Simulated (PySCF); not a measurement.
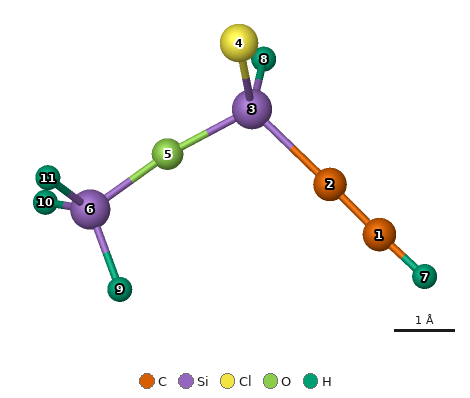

Fig. 1: The structure as given in the input (ball-and-stick view, seen at a tilt; atoms are numbered from 1 in the order of the input). Bond lengths as drawn: Cl–Si 2.02 Å, C–C 1.19 Å, C–H 1.05 Å, C–Si 1.84 Å, H–Si 1.45 to 1.47 Å and O–Si 1.62 to 1.63 Å.

# Run report: C2H5ClOSi2, geometry relaxation

The run: geometry relaxation of C2H5ClOSi2. Method and program: PBE0-D3(BJ)/def2-SVP geometry optimisation, gas phase (PySCF 2.14.0).

Input:
```
{"job": {"xc": "PBE0", "basis": "def2-SVP", "d3": "d3bj", "grid": 1, "shake": 0.01, "kind": "geom"}, "charge": 0, "multiplicity": 1}
C     -2.785240    -0.825590    -0.506570
C     -1.940930    -0.106820    -0.065460
Si    -0.608980     0.968640     0.606660
Cl    -0.475830     2.655530    -0.488700
O      0.817280     0.185480     0.488120
Si     2.091490    -0.545950    -0.187090
H     -3.557250    -1.415420    -0.900070
H     -0.732600     1.268040     2.025590
H      1.573240    -1.693590    -0.903390
H      2.914550    -0.925960     0.972150
H      2.742380     0.409810    -1.056890
```

The first line tells a small driver script what to run in PySCF; the rest is the geometry in Å.

Machine: 1 CPU thread, shared host.

Run as:
```bash
OMP_NUM_THREADS=1 python <driver script> task.json out
```

Log:
```
step   0  E = -1192.67558802  max force = 0.038528
step   1  E = -1192.68363666  max force = 0.009510
step   2  E = -1192.68425539  max force = 0.005393
step   3  E = -1192.68441172  max force = 0.002284
step   4  E = -1192.68450408  max force = 0.002438
step   5  E = -1192.68463364  max force = 0.004281
step   6  E = -1192.68473821  max force = 0.004211
step   7  E = -1192.68482139  max force = 0.001936
step   8  E = -1192.68486736  max force = 0.000998
step   9  E = -1192.68489492  max force = 0.001313
step  10  E = -1192.68491625  max force = 0.001386
step  11  E = -1192.68492777  max force = 0.000596
step  12  E = -1192.68493207  max force = 0.000274
optimisation converged
```

Trajectory as extended XYZ (Å, eV, eV/Å), 13 frames, from step=0 to step=12:
```
11
Properties=species:S:1:pos:R:3:forces:R:3 step=0 energy=-32454.35582
C    -2.7852   -0.8256   -0.5066   -1.0550  -0.7507  -0.5092
C    -1.9409   -0.1068   -0.0655    1.9812   1.7766   1.0896
Si   -0.6090    0.9686    0.6067    0.2761  -1.1195   0.0364
Cl   -0.4758    2.6555   -0.4887   -0.1105   0.8100  -0.4638
O     0.8173    0.1855    0.4881   -1.2443   0.6737   0.5532
Si    2.0915   -0.5460   -0.1871    0.2585  -0.2467   0.4639
H    -3.5572   -1.4154   -0.9001   -0.8227  -0.7444  -0.4377
H    -0.7326    1.2680    2.0256   -0.4204   0.2379   0.4075
H     1.5732   -1.6936   -0.9034    0.0055  -0.7898  -0.5604
H     2.9146   -0.9260    0.9721    0.5233  -0.2608   0.0400
H     2.7424    0.4098   -1.0569    0.6082   0.4136  -0.6193
11
Properties=species:S:1:pos:R:3:forces:R:3 step=1 energy=-32454.57484
C    -3.3326    2.7061    0.2939   -0.2011   0.0293  -0.0668
C    -2.4609    3.4263    0.7422    0.1367  -0.1214  -0.0289
Si   -1.0670    4.3803    1.4349   -0.2671   0.4890  -0.2774
Cl   -0.9107    6.1495    0.3321    0.0565  -0.4412   0.2573
O     0.3062    3.5141    1.3209    0.3507  -0.1427  -0.0098
Si    1.6095    2.7436    0.6169   -0.0480   0.0694  -0.0750
H    -4.1301    2.1027   -0.1116    0.1060   0.0354   0.0559
H    -1.3513    4.7504    2.8390    0.1101  -0.0264  -0.0020
H     1.1504    1.5458   -0.1516   -0.0454   0.0820   0.0528
H     2.5571    2.3024    1.6813   -0.1023   0.0441   0.0385
H     2.3238    3.6799   -0.3055   -0.0962  -0.0175   0.0554
11
Properties=species:S:1:pos:R:3:forces:R:3 step=2 energy=-32454.59167
C    -3.3366    2.7123    0.2847   -0.0597   0.0974   0.0034
C    -2.4560    3.4216    0.7340    0.0804  -0.0921  -0.0054
Si   -1.0643    4.3747    1.4342   -0.1148   0.2773  -0.1834
Cl   -0.8647    6.1211    0.3320    0.0001  -0.2023   0.1254
O     0.3101    3.5085    1.3285    0.1430  -0.0863   0.0745
Si    1.6034    2.7456    0.6152   -0.0616   0.0502  -0.0189
H    -4.1338    2.1110   -0.1167    0.0133  -0.0197   0.0018
H    -1.3233    4.7455    2.8413    0.0111  -0.0152   0.0085
H     1.1247    1.5547   -0.1436   -0.0011  -0.0008  -0.0077
H     2.5395    2.3152    1.6901   -0.0053  -0.0031   0.0089
H     2.2955    3.6910   -0.3074   -0.0053  -0.0054  -0.0072
11
Properties=species:S:1:pos:R:3:forces:R:3 step=3 energy=-32454.59593
C    -3.3417    2.7282    0.2773   -0.0273   0.0715   0.0120
C    -2.4494    3.4215    0.7283    0.0423  -0.0655  -0.0022
Si   -1.0609    4.3721    1.4360   -0.0067   0.0720  -0.0643
Cl   -0.8316    6.1000    0.3351   -0.0122   0.0000   0.0081
O     0.3148    3.5014    1.3454    0.0108  -0.0404   0.1174
Si    1.5982    2.7433    0.6167   -0.0261   0.0166  -0.0261
H    -4.1419    2.1311   -0.1230   -0.0056  -0.0154  -0.0097
H    -1.3204    4.7435    2.8427   -0.0182  -0.0095   0.0057
H     1.1105    1.5535   -0.1374    0.0100  -0.0167  -0.0155
H     2.5423    2.3158    1.6856    0.0153  -0.0111  -0.0090
H     2.2744    3.6908   -0.3142    0.0178  -0.0014  -0.0165
11
Properties=species:S:1:pos:R:3:forces:R:3 step=4 energy=-32454.59844
C    -3.3456    2.7490    0.2690   -0.0088   0.0369   0.0104
C    -2.4399    3.4223    0.7233    0.0198  -0.0348  -0.0055
Si   -1.0545    4.3698    1.4407    0.0344  -0.0729   0.0198
Cl   -0.8050    6.0874    0.3416   -0.0049   0.1083  -0.0596
O     0.3210    3.4923    1.3697   -0.0578  -0.0023   0.1254
Si    1.5924    2.7374    0.6189    0.0119  -0.0093  -0.0516
H    -4.1511    2.1602   -0.1331   -0.0105  -0.0036  -0.0113
H    -1.3270    4.7411    2.8451   -0.0182  -0.0030   0.0018
H     1.0971    1.5460   -0.1285    0.0060  -0.0128  -0.0090
H     2.5555    2.3117    1.6715    0.0133  -0.0082  -0.0105
H     2.2514    3.6842   -0.3257    0.0150   0.0016  -0.0098
11
Properties=species:S:1:pos:R:3:forces:R:3 step=5 energy=-32454.60197
C    -3.3464    2.7921    0.2504    0.0143  -0.0255  -0.0001
C    -2.4167    3.4241    0.7153   -0.0115   0.0241  -0.0065
Si   -1.0381    4.3634    1.4562    0.0506  -0.2201   0.1039
Cl   -0.7545    6.0696    0.3584    0.0129   0.1876  -0.1118
O     0.3340    3.4717    1.4246   -0.1139   0.0491   0.1113
Si    1.5775    2.7224    0.6216    0.0619  -0.0401  -0.0872
H    -4.1634    2.2251   -0.1605   -0.0105   0.0163  -0.0092
H    -1.3423    4.7366    2.8537   -0.0043   0.0061  -0.0035
H     1.0630    1.5260   -0.1063   -0.0035  -0.0005   0.0042
H     2.5866    2.3024    1.6327    0.0022  -0.0012  -0.0063
H     2.1947    3.6678   -0.3537    0.0018   0.0041   0.0051
11
Properties=species:S:1:pos:R:3:forces:R:3 step=6 energy=-32454.60481
C    -3.3371    2.8311    0.2298    0.0298  -0.0657  -0.0108
C    -2.3910    3.4264    0.7098   -0.0356   0.0674  -0.0003
Si   -1.0200    4.3553    1.4779    0.0316  -0.2166   0.0993
Cl   -0.7069    6.0582    0.3792    0.0191   0.1487  -0.0888
O     0.3463    3.4513    1.4809   -0.0942   0.0642   0.0741
Si    1.5582    2.7065    0.6217    0.0705  -0.0470  -0.0878
H    -4.1632    2.2881   -0.1957   -0.0067   0.0254  -0.0052
H    -1.3540    4.7335    2.8672    0.0082   0.0078  -0.0042
H     1.0206    1.5038   -0.0794   -0.0082   0.0083   0.0106
H     2.6158    2.2957    1.5859   -0.0062   0.0032  -0.0007
H     2.1258    3.6513   -0.3848   -0.0081   0.0042   0.0139
11
Properties=species:S:1:pos:R:3:forces:R:3 step=7 energy=-32454.60707
C    -3.3199    2.8544    0.2108    0.0363  -0.0665  -0.0152
C    -2.3710    3.4306    0.7084   -0.0480   0.0753   0.0091
Si   -1.0063    4.3487    1.5008    0.0060  -0.0995   0.0283
Cl   -0.6741    6.0560    0.4014    0.0097   0.0410  -0.0207
O     0.3549    3.4375    1.5236   -0.0227   0.0390   0.0270
Si    1.5395    2.6943    0.6188    0.0346  -0.0284  -0.0496
H    -4.1483    2.3295   -0.2326   -0.0026   0.0213  -0.0010
H    -1.3583    4.7319    2.8839    0.0107   0.0011  -0.0002
H     0.9804    1.4851   -0.0535   -0.0063   0.0097   0.0075
H     2.6357    2.2947    1.5434   -0.0082   0.0039   0.0028
H     2.0616    3.6384   -0.4125   -0.0095   0.0031   0.0121
11
Properties=species:S:1:pos:R:3:forces:R:3 step=8 energy=-32454.60833
C    -3.3050    2.8573    0.2001    0.0306  -0.0395  -0.0135
C    -2.3649    3.4364    0.7108   -0.0407   0.0513   0.0145
Si   -1.0020    4.3467    1.5152   -0.0038   0.0103  -0.0315
Cl   -0.6653    6.0616    0.4190   -0.0017  -0.0354   0.0272
O     0.3576    3.4348    1.5383    0.0291   0.0054   0.0026
Si    1.5295    2.6898    0.6142   -0.0080  -0.0028  -0.0066
H    -4.1292    2.3372   -0.2564   -0.0012   0.0100   0.0005
H    -1.3558    4.7298    2.8975    0.0055  -0.0072   0.0036
H     0.9591    1.4760   -0.0390   -0.0012   0.0050  -0.0008
H     2.6425    2.2994    1.5221   -0.0041   0.0010   0.0013
H     2.0278    3.6322   -0.4294   -0.0044   0.0018   0.0028
11
Properties=species:S:1:pos:R:3:forces:R:3 step=9 energy=-32454.60908
C    -3.2888    2.8572    0.1902    0.0181  -0.0137  -0.0112
C    -2.3611    3.4444    0.7141   -0.0251   0.0232   0.0161
Si   -0.9993    4.3466    1.5288   -0.0052   0.0675  -0.0516
Cl   -0.6587    6.0680    0.4402   -0.0084  -0.0601   0.0423
O     0.3596    3.4345    1.5484    0.0492  -0.0154  -0.0083
Si    1.5190    2.6872    0.6085   -0.0306   0.0116   0.0213
H    -4.1059    2.3372   -0.2787   -0.0017  -0.0004   0.0004
H    -1.3522    4.7249    2.9125   -0.0016  -0.0114   0.0055
H     0.9392    1.4688   -0.0269    0.0027   0.0000  -0.0076
H     2.6462    2.3057    1.5022    0.0017  -0.0022  -0.0021
H     1.9963    3.6267   -0.4469    0.0010   0.0008  -0.0048
11
Properties=species:S:1:pos:R:3:forces:R:3 step=10 energy=-32454.60966
C    -3.2694    2.8571    0.1793    0.0036   0.0075  -0.0072
C    -2.3565    3.4541    0.7181   -0.0065  -0.0040   0.0123
Si   -0.9964    4.3484    1.5439   -0.0036   0.0713  -0.0389
Cl   -0.6517    6.0761    0.4680   -0.0091  -0.0469   0.0336
O     0.3622    3.4353    1.5591    0.0425  -0.0185  -0.0126
Si    1.5058    2.6853    0.6016   -0.0328   0.0131   0.0303
H    -4.0770    2.3342   -0.3023   -0.0013  -0.0070   0.0005
H    -1.3493    4.7161    2.9303   -0.0062  -0.0104   0.0046
H     0.9168    1.4622   -0.0156    0.0040  -0.0025  -0.0100
H     2.6496    2.3122    1.4774    0.0050  -0.0035  -0.0048
H     1.9603    3.6204   -0.4675    0.0043   0.0009  -0.0078
11
Properties=species:S:1:pos:R:3:forces:R:3 step=11 energy=-32454.60997
C    -3.2554    2.8565    0.1730   -0.0045   0.0150  -0.0024
C    -2.3529    3.4603    0.7214    0.0055  -0.0165   0.0047
Si   -0.9946    4.3508    1.5544   -0.0033   0.0306  -0.0102
Cl   -0.6490    6.0831    0.4907   -0.0041  -0.0142   0.0129
O     0.3646    3.4370    1.5655    0.0195  -0.0044  -0.0093
Si    1.4963    2.6853    0.5959   -0.0174   0.0038   0.0173
H    -4.0557    2.3291   -0.3162   -0.0003  -0.0070   0.0005
H    -1.3487    4.7071    2.9436   -0.0050  -0.0057   0.0022
H     0.9016    1.4596   -0.0109    0.0023  -0.0010  -0.0068
H     2.6519    2.3158    1.4578    0.0039  -0.0023  -0.0043
H     1.9363    3.6168   -0.4826    0.0035   0.0017  -0.0046
11
Properties=species:S:1:pos:R:3:forces:R:3 step=12 energy=-32454.61009
C    -3.2502    2.8553    0.1720   -0.0069   0.0105  -0.0002
C    -2.3508    3.4610    0.7235    0.0083  -0.0141  -0.0004
Si   -0.9940    4.3518    1.5590   -0.0036  -0.0059   0.0075
Cl   -0.6505    6.0868    0.5020    0.0003   0.0067  -0.0008
O     0.3664    3.4386    1.5671    0.0029   0.0092  -0.0041
Si    1.4928    2.6867    0.5923   -0.0032  -0.0042   0.0021
H    -4.0475    2.3250   -0.3189    0.0011  -0.0032   0.0008
H    -1.3495    4.7009    2.9497   -0.0017  -0.0018   0.0009
H     0.8961    1.4609   -0.0126    0.0002   0.0012  -0.0029
H     2.6532    2.3168    1.4476    0.0012  -0.0007  -0.0023
H     1.9283    3.6173   -0.4891    0.0012   0.0023  -0.0005
```

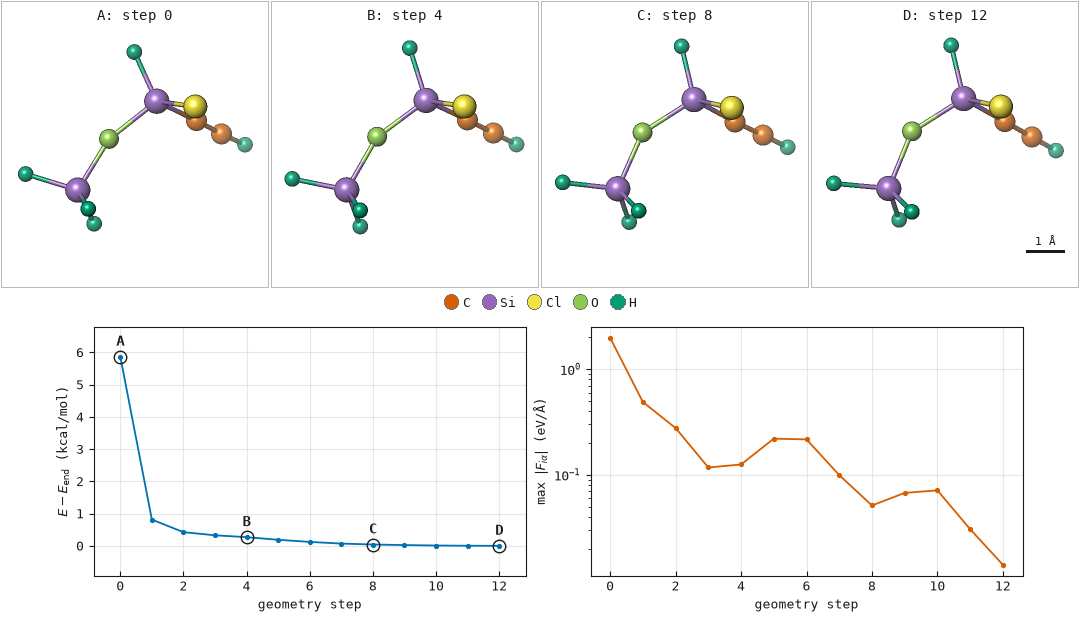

Fig. 2: Frames of the relaxation (ball-and-stick view, seen at a tilt) above the curves, on which the letters mark them (steps are counted from 0).

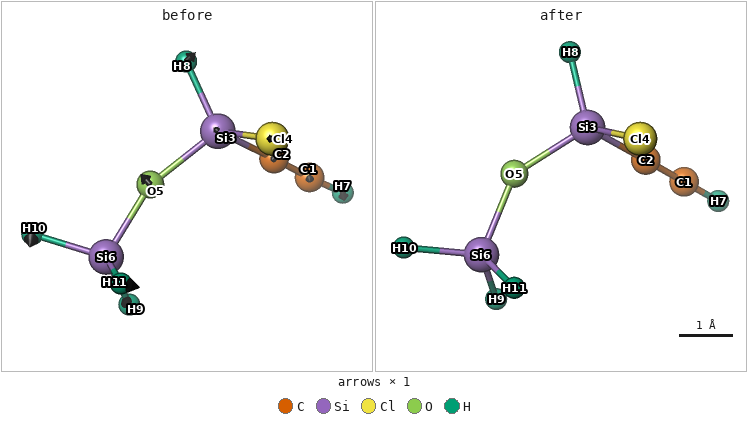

Fig. 3: Before (left) and after (right) the relaxation, at one scale (ball-and-stick view, seen at a tilt). The black arrows give the displacements, at true length. H11 moves most after the best rigid fit: 0.42 Å. By element the largest moves are H 0.42 Å, O 0.29 Å, C 0.13 Å, Cl 0.12 Å, Si 0.11 Å. Distances before and after: O5–Si6 1.617 → 1.669 Å, Si6–H11 1.447 → 1.492 Å, Si3–Cl4 2.016 → 2.060 Å, C1–H7 1.048 → 1.076 Å. Among the angles that change: Si3–O5–Si6 159.5° → 144.0°, O5–Si3–H8 104.1° → 109.1°, O5–Si6–H10 103.2° → 107.6°. The energy falls by 5.86 kcal/mol in 12 geometry steps. The largest force component goes from 2 to 0.014 eV/Å. (Atoms are counted from 1 in the order of the input.)

Results in brief:

| quantity | value |
| --- | --- |
| outcome | converged |
| total energy | −1192.684932 hartree |
| dipole moment | 1.69 D |
| point group | C1 |
| wall time | 77 s |
| peak memory | 0.52 GiB |

Hardware: one thread of Arm Neoverse V2. The machine was shared with other jobs.
